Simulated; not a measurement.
# The band structure of Bi₂Te₂Se quintuple layer monolayer in an electric field

Bi₂Te₂Se quintuple layer monolayer, with a = 4.273 Å in the plane. Calculated with the PBE functional (a plane-wave cutoff of 420 eV and 12 × 12 × 1 k-points). The field stands at right angles to the layer. Each panel has its zero at its own valence-band top.

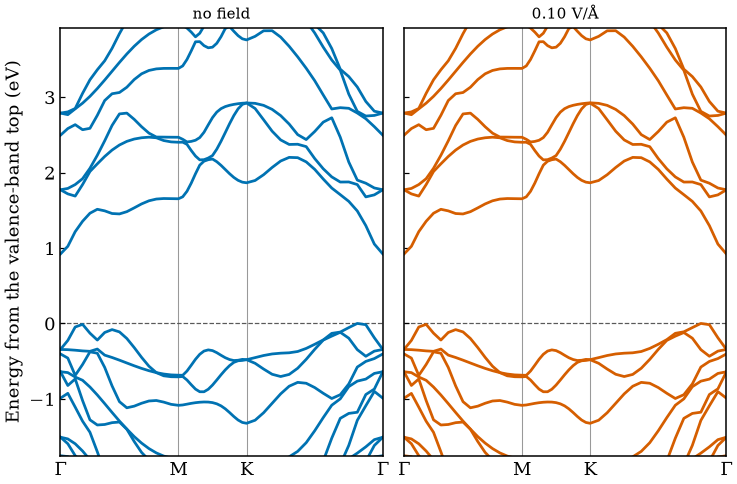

| field | gap on the path (eV) | smallest vertical gap (eV) | valence top | conduction bottom |
| --- | --- | --- | --- | --- |
| no field | 0.92 | 1.24 | between Γ and K (about 19 % of the way from Γ) | Γ |
| 0.10 V/Å | 0.92 | 1.24 | between Γ and K (about 19 % of the way from Γ) | Γ |

The gap on this path changes by less than 0.01 eV. Gaps from PBE tend to fall short of measured ones, often by a third or more. Spin–orbit coupling is left out.

Measured cost of the runs behind these results (PBE-D3(BJ), Bi2Te2Se, 5 atoms, k-mesh 12×12×1, cutoff 420 eV), all on 4 threads of Intel Xeon 6975P-C (Granite Rapids), shared host:

| run | wall time |
| --- | --- |
| SCF, bands and DOS | 10 s |
| SCF and bands | 11 s |
